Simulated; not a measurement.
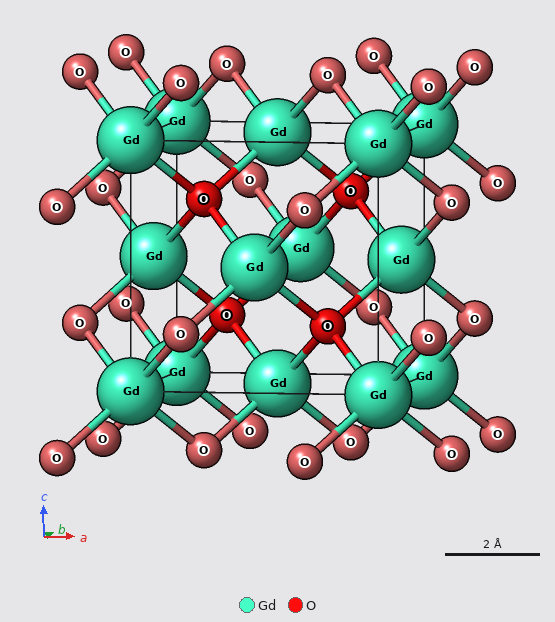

*The input geometry (ball-and-stick view of the cell 4 times as large as that of the calculation, set on its symmetry axes, seen at an oblique angle; neighbours outside the cell are drawn fainter). An atom can appear more than once, as a periodic image.*

Single-point calculation, with input and output: GdO

GdO (F-43m, 2 atoms in the cell), computed with DFT PBE, scalar-relativistic, plane waves, PAW, spin-polarised.

The structure was built on a prototype by a generator; it need not be a known phase. It belongs to a series of runs on one base structure; here: bulk in the cell of the (1 0 0) plane. Figures and captions count atoms from 1; the log counts them from 0 in places.

**Output**
```
Warning: crystal.symmetry: narrowed to the stabiliser of the k-point mesh — unitary ops 24 → 2; excluded 22 operations that carry a point of the 9×9×13 mesh (shift [0, 0, 0]) off the mesh (the run samples exactly the mesh kpoints.mp_grid names, as under crystal.symmetry.detect: false, and its converged state has the mesh's symmetry, not the crystal's; ε∞, the Born charges and the force constants of a linear response (`dielectric:` by the response, `phonons.method: dfpt`) are averaged over those of the crystal's operations that the state keeps within a tolerance, where `mesh_tensors`, `unaveraged_element` or `gamma_mean_max_change_ev_ang2` stands beside them; a row that `dielectric.field_direction` solves alone is averaged likewise, with nothing beside; a Γ-centred mesh of equal divisions is mapped onto itself by every operation and keeps the whole group, as does a half-shifted one under kpoints.further_shifts: images)
Gd: projections on atomic orbitals take those of the free atom [Kr 4d10] 4f7 5s2 5p6 5d1 6s2, of charge +0.00 (hamiltonian.pseudopotentials.projection_atoms); the dataset's partial waves leave at most 2.5e-4 of an orbital's norm unspanned inside its sphere
Engine: dft, x86_64-unknown-linux-gnu
Pseudopotentials: kind: paw
Pseudopotential: Gd, paw, valence charge 18, recommended cutoff 420 eV (normal), Gd.paw
Pseudopotential: O, paw, valence charge 6, recommended cutoff 420 eV (normal), O.paw
Functional definition: PBE
  parameter kappa = 0.804
  parameter beta = 0.06672455060314922
  exchange = pbe_x(kappa = kappa, mu = beta*pi^2/3)
  correlation = pbe_c(beta = beta)
Crystal: 2 atoms, lattice volume = 39.101 Å³
Basis set: ecut = 420 eV, 749 PW (Γ), exchange–correlation on 54×54×54 points (8 copies of the dense FFT grid, shifted against one another)
Bands: 20, of which v1, the nominal top of the filled ones, is band 12 counted from 1 (11 counted from 0)
Symmetry: 2 space group operations
k-points: 295 of 1053 (time reversal used)
Non-local potential: Gd, projectors of the file, l = 0: 3, l = 1: 2, l = 2: 2, l = 3: 3
Non-local potential: O, projectors of the file, l = 0: 2, l = 1: 2, l = 2: 1
PAW form: soft (Blöchl's): semilocal exchange-correlation on the pseudo side does not see the compensation charge
PAW one-centre angular grid: Gd, 590 points (default); XC on 64 Gauss nodes
PAW one-centre angular grid: O, 110 points (default); XC on 64 Gauss nodes
Initial density: superposition of atomic densities (chi_scale 0.1, normalization cell, long waves kept (reshape's long-wave potential 0.00 eV rms))
Starting moments: Σ|m| = 7.51 μB on 1 of 2 sites
Initial wavefunctions: pseudopotential atomic-orbital guess
Functional: x = pbe(κ = 0.804, μ = 0.2195149727645171), c = pbe(β = 0.06672455060314922)
SCF iter   1: F=—  HF=-9903.086611 eV  |F-HF|=—  |Δ(HF+E_count)|=         —  Δρ=5.44e-2 (↑5.44e-2 ↓4.11e-2)  dr2=3.31e0  dr2_m=6.82e-2  M=6.901 μB ∫|m|=7.045 μB  β_m=0.30  ethr=3.10e-3  ⟨swp⟩=5.0  Hψ=48184  notcnv=0
Mixer restart at iter 1: flushing history
preconditioner: auto → Kerker (q_TF=auto, 2.515 Å⁻¹)  [metal: Δε(μ)=0.001 eV  Ē_g=12.672 eV  σ=0.100 eV  W_gap=0.00  n_scr=14 (ndim 8)  ℏωp=27.9 eV  f_vac=0.000  D(μ)=4.32/eV (n_scr^D=58)]
spin=Collinear: Kerker preconditioning applied to the charge; magnetization (m = ρ↑ − ρ↓) channel mixes plain (no charge-response kernel on spin).
SCF iter   2: F=—  HF=-9902.549914 eV  |F-HF|=—  |Δ(HF+E_count)|=   5.37e-1  Δρ=2.30e-2 (↑2.30e-2 ↓1.82e-2)  dr2=6.35e-1  dr2_m=3.38e-2  M=6.934 μB ∫|m|=7.054 μB  β_m=0.38  ethr=3.10e-3  ⟨swp⟩=3.2  Hψ=27846  notcnv=0  defer=398
SCF iter   3: F=—  HF=-9902.474808 eV  |F-HF|=—  |Δ(HF+E_count)|=   7.51e-2  Δρ=1.11e-2 (↑1.06e-2 ↓1.11e-2)  dr2=1.99e-1  dr2_m=1.15e-2  M=6.955 μB ∫|m|=7.064 μB  β_m=0.69  ethr=2.65e-3  ⟨swp⟩=2.3  Hψ=19618  notcnv=0  defer=496
SCF iter   4: F=—  HF=-9902.457971 eV  |F-HF|=—  |Δ(HF+E_count)|=   1.68e-2  Δρ=6.88e-3 (↑3.48e-3 ↓6.88e-3)  dr2=2.65e-2  dr2_m=3.01e-3  M=7.063 μB ∫|m|=7.155 μB  β_m=0.84  ethr=8.31e-4  ⟨swp⟩=2.8  Hψ=24035  notcnv=0  defer=516
SCF iter   5: F=—  HF=-9902.498126 eV  |F-HF|=—  |Δ(HF+E_count)|=   4.02e-2  Δρ=5.02e-3 (↑3.66e-3 ↓5.02e-3)  dr2=1.05e-2  dr2_m=4.69e-3  M=7.172 μB ∫|m|=7.252 μB  β_m=0.92  ethr=1.11e-4  ⟨swp⟩=2.5  Hψ=26909  notcnv=0  defer=498
SCF iter   6: F=—  HF=-9902.521934 eV  |F-HF|=—  |Δ(HF+E_count)|=   2.38e-2  Δρ=3.84e-3 (↑2.12e-3 ↓3.84e-3)  dr2=5.90e-3  dr2_m=2.14e-3  M=7.358 μB ∫|m|=7.418 μB  β_m=0.96  ethr=4.37e-5  ⟨swp⟩=2.0  Hψ=22403  notcnv=0  defer=498
SCF iter   7: F=—  HF=-9902.533283 eV  |F-HF|=—  |Δ(HF+E_count)|=   1.13e-2  Δρ=2.35e-3 (↑1.13e-3 ↓2.35e-3)  dr2=2.16e-3  dr2_m=7.90e-4  M=7.462 μB ∫|m|=7.506 μB  β_m=0.98  ethr=2.46e-5  ⟨swp⟩=2.0  Hψ=23443  notcnv=0  defer=498
SCF iter   8: F=—  HF=-9902.536853 eV  |F-HF|=—  |Δ(HF+E_count)|=   3.57e-3  Δρ=6.16e-4 (↑3.82e-4 ↓6.16e-4)  dr2=1.74e-4  dr2_m=5.97e-5  M=7.568 μB ∫|m|=7.596 μB  β_m=0.99  ethr=8.99e-6  ⟨swp⟩=2.1  Hψ=22953  notcnv=0  defer=501
SCF iter   9: F=—  HF=-9902.537476 eV  |F-HF|=—  |Δ(HF+E_count)|=   6.23e-4  Δρ=1.74e-4 (↑1.42e-4 ↓1.74e-4)  dr2=1.32e-5  dr2_m=6.40e-6  M=7.559 μB ∫|m|=7.589 μB  β_m=1.00  ethr=7.23e-7  ⟨swp⟩=2.2  Hψ=20043  notcnv=0  defer=501
SCF iter  10: F=—  HF=-9902.537579 eV  |F-HF|=—  |Δ(HF+E_count)|=   1.03e-4  Δρ=4.04e-5 (↑2.55e-5 ↓4.04e-5)  dr2=6.96e-7  dr2_m=2.86e-7  M=7.549 μB ∫|m|=7.580 μB  β_m=1.00  ethr=5.52e-8  ⟨swp⟩=2.2  Hψ=19403  notcnv=0  defer=501
SCF iter  11: F=—  HF=-9902.537584 eV  |F-HF|=—  |Δ(HF+E_count)|=   5.73e-6  Δρ=1.22e-5 (↑1.22e-5 ↓6.43e-6)  dr2=1.45e-7  dr2_m=9.66e-9  M=7.546 μB ∫|m|=7.578 μB  β_m=1.00  ethr=2.90e-9  ⟨swp⟩=2.6  Hψ=19959  notcnv=0  defer=501
SCF iter  12: F=—  HF=-9902.537584 eV  |F-HF|=—  |Δ(HF+E_count)|=   6.35e-9  Δρ=3.43e-6 (↑2.80e-6 ↓3.43e-6)  dr2=4.66e-9  dr2_m=2.49e-9  M=7.547 μB ∫|m|=7.578 μB  β_m=1.00  ethr=6.03e-10  ⟨swp⟩=2.0  Hψ=18904  notcnv=0  defer=501
SCF iter  13: F=-9902.537584 eV  HF=-9902.537584 eV  |F-HF|=7.44e-9  |Δ(HF+E_count)|=   2.50e-8  Δρ=5.37e-6 (↑1.86e-6 ↓5.37e-6)  dr2=1.04e-8  dr2_m=3.30e-9  M=7.546 μB ∫|m|=7.578 μB  ethr=1.94e-11  ⟨swp⟩=5.0  Hψ=44311  notcnv=0
SCF 1 converged in 13 iterations: F = -9902.537584 eV  dr2 = 1.04e-8
  greatest PAW one-centre occupation: 0.999 electrons in one spin orbital (limit 2), on the Gd atom at site 0 (counted from 0), in its partial waves of l = 0
```

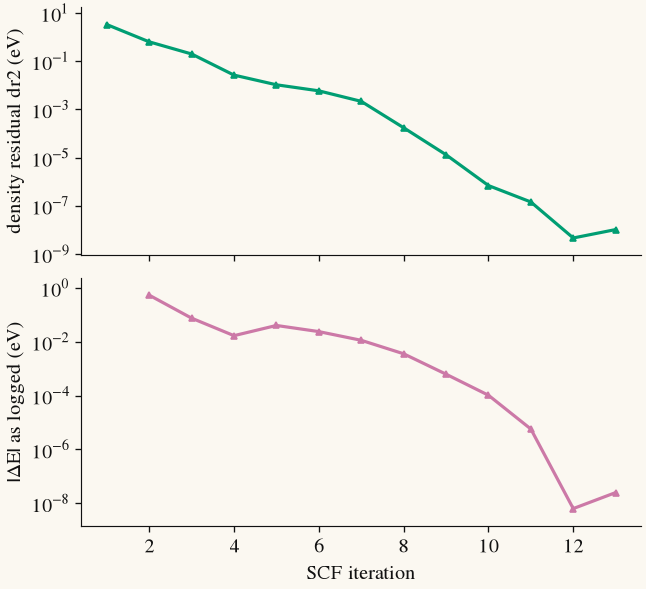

*Convergence of the self-consistent field: density residual dr2 and size of the energy change against the SCF iteration.*

The residual comes down, with one marked jump up, by a factor of about 2, at step 13.

```
SCF converged after 13 iterations
Magnetization: 7.5465 μB (15.7732 up, 8.2268 down)
Absolute magnetization: 7.5783 μB (∫|ρ↑−ρ↓|, with the PAW one-centre terms)
Spin contamination: 0.0198 ħ² per cell (⟨S²⟩ above its minimum at these occupations)
Per-site moments (μB) at R_I (Å): [(6.825800995074154, 0.9623647773394045), (-0.005623732900594823, 0.9623647773394045)]
Free energy (F): -9902.537584 eV
Harris-Foulkes:  -9902.537584 eV  (|F-HF|=7.44e-9)
Internal energy: -9902.527881 eV  (E = F + TS)
E sigma→0 (E₀):  -9902.532733 eV
Entropy (-TS):   -0.009703 eV (-4.852 meV/atom)
Fermi energy:    12.593829 eV
--- Per-component energies (eV) ---
  E_band       = -20.282772
  E_kinetic    = 577.353833
  E_local      = -2484.496611  (includes V_loc(G=0)·N_el)
  E_nonlocal   = 340.208320
  E_hartree    = 1017.840185
  E_xc         = -307.407369
  E_vxc        = -347.544895  (∫ρ·V_xc dr)
  E_paw        = -6608.911595  (= ΣΔE_a)
  E_vpaw       = -141.480749  (= ΣTr[D̂ρ^β])
  E_aug_tail   = 0.002405  (compensation charges beyond the density's cutoff)
  E_ewald      = -2437.117049
  E_smearing   = -0.009703  (= −TS)
  E_closure    = 0.000000  (closes the sum)
  Σ components = -9902.537584   (vs F -9902.537584, Δ=0.00e0)
--- Forces (eV/Å), atoms counted from 1 ---
  atom   1  Gd    -0.00228230     0.00228230    -0.00000000
  atom   2  O      0.00228191    -0.00228191     0.00000000
  max |Σ_I F_I| component: 3.85e-7 eV/Å
--- Stress (GPa, compression-positive) ---
       -0.013893       0.002367      -0.000373
        0.002367      -0.013893      -0.000373
       -0.000373      -0.000373      -0.042838
  P = ⅓ Tr σ = -0.0235 GPa (-0.235 kbar)
--- Band table (eV; the first three rows and the last of 590) ---
  k-point 0 ↑: bands = ["-32.8867", "-10.1913", "-10.1911", "-10.1911", "-6.9204", "6.6259", "6.6259", "6.6260", "7.8251", "7.9059", "7.9060", "7.9060", "8.0279", "8.0279", "8.0279", "10.4311", "15.1639", "15.1640", "17.1186", "17.1186"]
  k-point 1 ↑: bands = ["-32.8837", "-10.2713", "-10.2031", "-10.2031", "-6.8366", "6.5378", "6.6709", "6.6709", "7.8416", "7.8925", "7.8925", "7.9004", "8.0039", "8.0540", "8.0540", "10.7367", "14.7758", "15.2389", "17.1703", "17.1704"]
  k-point 2 ↑: bands = ["-32.8754", "-10.4730", "-10.2361", "-10.2361", "-6.6266", "6.3570", "6.7959", "6.7959", "7.8701", "7.8701", "7.8814", "7.8851", "7.9603", "8.1149", "8.1149", "11.5173", "13.9468", "15.4539", "17.2407", "17.2963"]
  k-point 294 ↓: bands = ["-29.7096", "-9.5686", "-8.1375", "-8.0982", "-5.1721", "6.5149", "8.0270", "8.0502", "12.8275", "12.8893", "12.9973", "13.0148", "13.0235", "13.1971", "13.2054", "13.6036", "14.4809", "17.6591", "18.7280", "18.8960"]
--- Löwdin populations: 2 sites ---
  site symbol       q [e]    m [muB]
     0     Gd     17.3109     7.4963
     1      O      6.6063     0.0036
  spilling = 0.003446 (of n_electrons = 24.000000)
```

**File populations.tsv**
```
# site	symbol	l	j	q_up	q_dn
# orbitals = lowdin
# n_electrons = 24.000000
# spilling = 0.003446
# projection_atom_Gd: [Kr 4d10] 4f7 5s2 5p6 5d1 6s2
0	Gd	0_5S	-	0.984573	0.984987
0	Gd	0_6S	-	0.293459	0.195522
0	Gd	1_5P	-	2.989418	2.975781
0	Gd	2_5D	-	1.146763	0.563085
0	Gd	3_4F	-	6.989395	0.187960
1	O	0_2S	-	0.869149	0.854001
1	O	1_2P	-	2.435838	2.447361
```

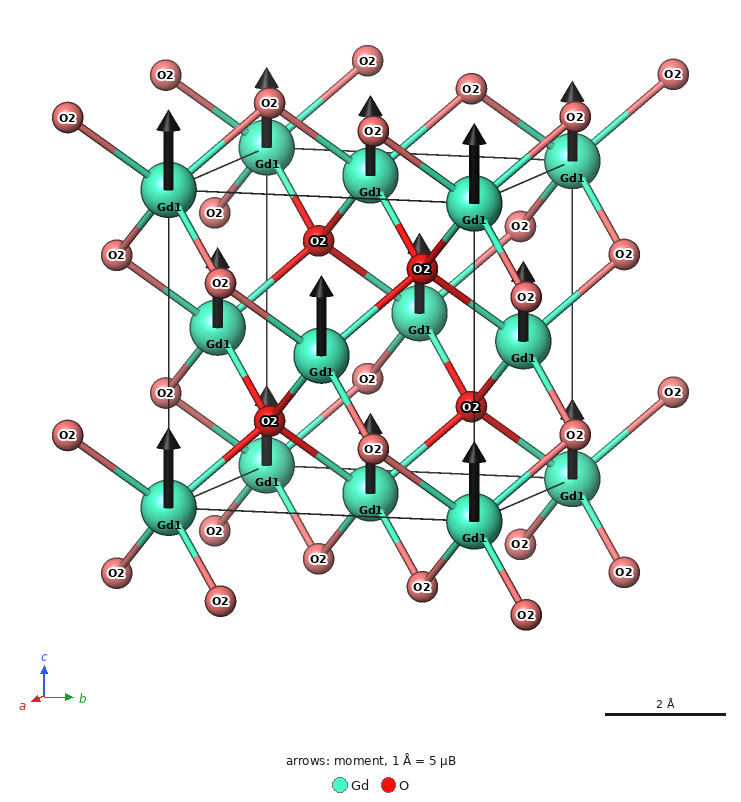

*Magnetic moments of the sites as black arrows (ball-and-stick view of the cell 4 times as large as that of the calculation, set on its symmetry axes, seen slightly off an axis; neighbours outside the cell are drawn fainter; atoms are numbered from 1 in the order of the input); small moments hardly show. The run is collinear, so the axis drawn is arbitrary.*

Site moments: Gd1 (6.83 μB). They are counted near the atoms and needn't add up to the moment of the cell.

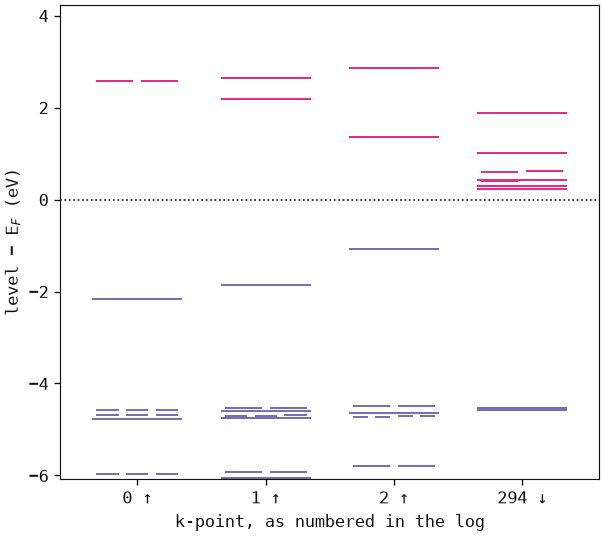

*Kohn–Sham levels near the Fermi level (dotted) at the few k-points that the log prints; levels within 0.02 eV of each other stand side by side.*

The system is metallic on the full mesh.

This output came from the following input.

**Input**
```yaml
crystal:
  lattice:
    - [3.8097820621, 0.0, 0.0]
    - [0.0, 3.8097820621, 0.0]
    - [1.904891031, 1.904891031, 2.6939227309]
  atoms:
    - { symbol: Gd, position: [0.0, 0.0, 0.0], spin: 7.51 }
    - { symbol: O, position: [0.25, 0.75, 0.5] }
basis:
  ecutwfc: 420
kpoints:
  mp_grid: { grid: [9, 9, 13] }
hamiltonian:
  xc: pbe
scf:
  occupations: { method: gaussian, width: 0.1 }
output:
  forces: true
  stress: true
  eigenvalues: true
  populations: true
magnetization:
  spin_polarized: true
```

Launched with:
```bash
dft run input.yaml --threads 2 --pin off --max-ram 5632MiB --backend cpu --events-out ev --progress --plain --runs-dir out
```

**Summary**

| quantity | value |
| --- | --- |
| outcome | converged |
| space group (tolerance 0.01 Å) | F-43m (216) |
| electrons treated | 24 |
| free energy | −9902.5376 eV |
| Fermi energy | 12.594 eV |
| gap on the k-point mesh | none (metallic) |
| net moment of the cell | 7.55 μB |
| integrated absolute moment | 7.58 μB |
| pressure | −0.02 GPa |
| largest force (length of the vector) | 0.003 eV/Å |
| hardware | 2 threads of Intel Xeon (Granite Rapids), 16 GiB of memory available, shared host |
| wall time | 25 s (CPU time 46 s) |
| peak memory | 0.75 GiB |

**Notes**

The electronic state found may not be the lowest one. Warnings of the run: the k-point mesh lowers the symmetry that the run can use.
